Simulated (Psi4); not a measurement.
**Single-point calculation, with input and output: SiH3F**

- system: SiH3F, SMILES F[SiH3]
- method: HF/def2-SVP, RHF (Psi4 1.11)

The geometry comes from this level: PBE0-D4/def2-TZVP.

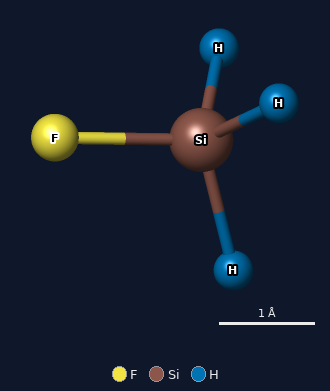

*The input geometry (ball-and-stick view, seen at a tilt).*

Bond lengths as drawn: F–Si 1.60 Å and H–Si 1.48 Å.

Summary

- outcome: converged
- total energy: −389.991520 hartree
- basis functions: 47
- HOMO: −13.38 eV
- LUMO: 3.88 eV
- dipole moment: 1.59 D
- hardware: 1 thread of AMD EPYC (Zen 5), 32 GiB of memory available, shared host
- wall time: 1.1 s
- peak memory: 0.19 GiB

The input (calc.dat)
```
memory 1600 mb

molecule {
  F
  Si 1 r2
  H 2 r3 1 a3
  H 2 r4 3 a4 1 d4
  H 2 r5 4 a5 3 d5

  r2 = 1.59994
  r3 = 1.481757
  a3 = 108.32834
  r4 = 1.48166
  a4 = 110.58575
  d4 = 118.57536
  r5 = 1.481652
  a5 = 110.58883
  d5 = -122.84593
  symmetry c1
}

set {
  basis def2-SVP
}

e = energy('scf')
```

Run as:
```bash
psi4 -n 1 calc.dat calc.out
```

Log
```
Psi4 1.11 release

   => Loading Basis Set <=

    Name: DEF2-SVP
    Role: ORBITAL
    Keyword: BASIS

         ---------------------------------------------------------
                                   SCF
                              RHF Reference
                        1 Threads,   1525 MiB Core
         ---------------------------------------------------------

  ==> Geometry <==

    Molecular point group: c1
    Full point group: C1

    Geometry (in Angstrom), charge = 0, multiplicity = 1:

       Center              X                  Y                   Z               Mass
    ------------   -----------------  -----------------  -----------------  -----------------
         F            0.000001639913     0.000003078349    -1.020177169342    18.998403162730
         SI           0.000001639913     0.000003078349     0.579762830658    27.976926534650
         H            0.000001639913    -1.406584466948     1.045719142413     1.007825032230
         H           -1.218091463631     0.703168043285     1.045729115688     1.007825032230
         H            1.218013386391     0.703272939979     1.045758041222     1.007825032230

  Running in c1 symmetry.

  Rotational constants: A =      2.81841  B =      0.47522  C =      0.47522 [cm^-1]
  Rotational constants: A =  84493.71460  B =  14246.69973  C =  14246.59579 [MHz]
  Nuclear repulsion =   63.042811053705492

  Charge       = 0
  Multiplicity = 1
  Electrons    = 26
  Nalpha       = 13
  Nbeta        = 13

  ==> Algorithm <==

  SCF Algorithm Type is DF.
  DIIS enabled.
  MOM disabled.
  Fractional occupation disabled.
  Guess Type is SAD.
  Energy threshold   = 1.00e-06
  Density threshold  = 1.00e-06
  Integral threshold = 1.00e-12

  ==> Primary Basis <==

  Basis Set: DEF2-SVP
    Blend: DEF2-SVP
    Number of shells: 23
    Number of basis functions: 47
    Number of Cartesian functions: 49
    Spherical Harmonics?: true
    Max angular momentum: 2

   => Loading Basis Set <=

    Name: (DEF2-SVP AUX)
    Role: JKFIT
    Keyword: DF_BASIS_SCF

  ==> Integral Setup <==

  DFHelper Memory: AOs need 0.005 GiB; user supplied 1.118 GiB.
  SCF_SUBTYPE=INCORE selected. In-core MEM_DF algorithm will be used.
  Using in-core AOs.

  ==> MemDFJK: Density-Fitted J/K Matrices <==

    J tasked:                   Yes
    K tasked:                   Yes
    wK tasked:                   No
    Memory [MiB]:              1144
    Algorithm:                 Core
    Schwarz Cutoff:           1E-12
    Mask sparsity (%):       0.0905
    Fitting Condition:        1E-10

   => Auxiliary Basis Set <=

  Basis Set: (DEF2-SVP AUX)
    Blend: DEF2-UNIVERSAL-JKFIT
    Number of shells: 81
    Number of basis functions: 259
    Number of Cartesian functions: 308
    Spherical Harmonics?: true
    Max angular momentum: 4

  Minimum eigenvalue in the overlap matrix is 1.8540448040E-02.
  Reciprocal condition number of the overlap matrix is 4.6610285645E-03.
    Using symmetric orthogonalization.

  ==> Pre-Iterations <==

  SCF Guess: Superposition of Atomic Densities via on-the-fly atomic UHF (no occupation information).

   -------------------------
    Irrep   Nso     Nmo
   -------------------------
     A         47      47
   -------------------------
    Total      47      47
   -------------------------

  ==> Iterations <==

                           Total Energy        Delta E     RMS |[F,P]|

   @DF-RHF iter SAD:  -389.32863529034114   -3.89329e+02   0.00000e+00
   @DF-RHF iter   1:  -389.95190794479373   -6.23273e-01   6.06177e-03 ADIIS/DIIS
   @DF-RHF iter   2:  -389.98136305160568   -2.94551e-02   3.68462e-03 ADIIS/DIIS
   @DF-RHF iter   3:  -389.99104886216810   -9.68581e-03   4.32712e-04 ADIIS/DIIS
   @DF-RHF iter   4:  -389.99151075262728   -4.61890e-04   5.35938e-05 DIIS
   @DF-RHF iter   5:  -389.99152014312278   -9.39050e-06   9.37764e-06 DIIS
   @DF-RHF iter   6:  -389.99152040867068   -2.65548e-07   1.26792e-06 DIIS
   @DF-RHF iter   7:  -389.99152041327625   -4.60557e-09   2.26905e-07 DIIS
  Energy and wave function converged.

  ==> Post-Iterations <==

    Orbital Energies [Eh]
    ---------------------

    Doubly Occupied:

       1A    -68.807215     2A    -26.274813     3A     -6.173758
       4A     -4.285625     5A     -4.283616     6A     -4.283615
       7A     -1.557816     8A     -0.773042     9A     -0.666845
      10A     -0.666844    11A     -0.639150    12A     -0.491589
      13A     -0.491570

    Virtual:

      14A      0.142705    15A      0.204659    16A      0.204674
      17A      0.236024    18A      0.315249    19A      0.447009
      20A      0.447023    21A      0.641714    22A      0.648563
      23A      0.648570    24A      0.685177    25A      0.685187
      26A      0.758594    27A      1.087887    28A      1.133847
      29A      1.133903    30A      1.545918    31A      1.545921
      32A      1.570290    33A      1.617781    34A      1.783417
      35A      1.810882    36A      1.810908    37A      1.983523
      38A      1.983549    39A      2.061103    40A      2.275781
      41A      2.470141    42A      2.470208    43A      3.468397
      44A      3.468399    45A      3.559189    46A      3.559195
      47A      3.956086

    Final Occupation by Irrep:
              A
    DOCC [    13 ]
    NA   [    13 ]
    NB   [    13 ]

  @DF-RHF Final Energy:  -389.99152041327625

   => Energetics <=

    Nuclear Repulsion Energy =             63.0428110537054920
    One-Electron Energy =                -667.2776697845322360
    Two-Electron Energy =                 214.2433383175505242
    Total Energy =                       -389.9915204132762483

Computation Completed

Properties will be evaluated at   0.000000,   0.000000,   0.000000 [a0]

Properties computed using the SCF density matrix

 Multipole Moments:

 ------------------------------------------------------------------------------------
     Multipole            Electronic (a.u.)      Nuclear  (a.u.)        Total (a.u.)
 ------------------------------------------------------------------------------------

 L = 1.  Multiply by 2.5417464519 to convert [e a0] to [Debye]
 Dipole X            :          0.0001238           -0.0000732            0.0000506
 Dipole Y            :          0.0002376           -0.0001373            0.0001003
 Dipole Z            :         -3.2915573            3.9160632            0.6245059
 Magnitude           :                                                    0.6245059

 ------------------------------------------------------------------------------------

	total time  =          1 seconds =       0.02 minutes

    Psi4 run time: 0:00:00.46
```

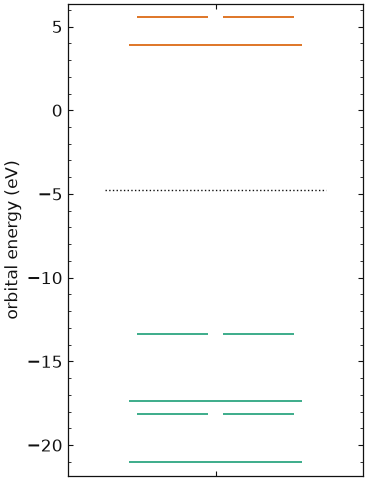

*Orbital energies near the frontier; the dotted line parts filled from empty levels, and levels within 0.02 eV of each other stand side by side.*

Highest filled −13.38 eV, lowest empty 3.88 eV, 17.26 eV apart.
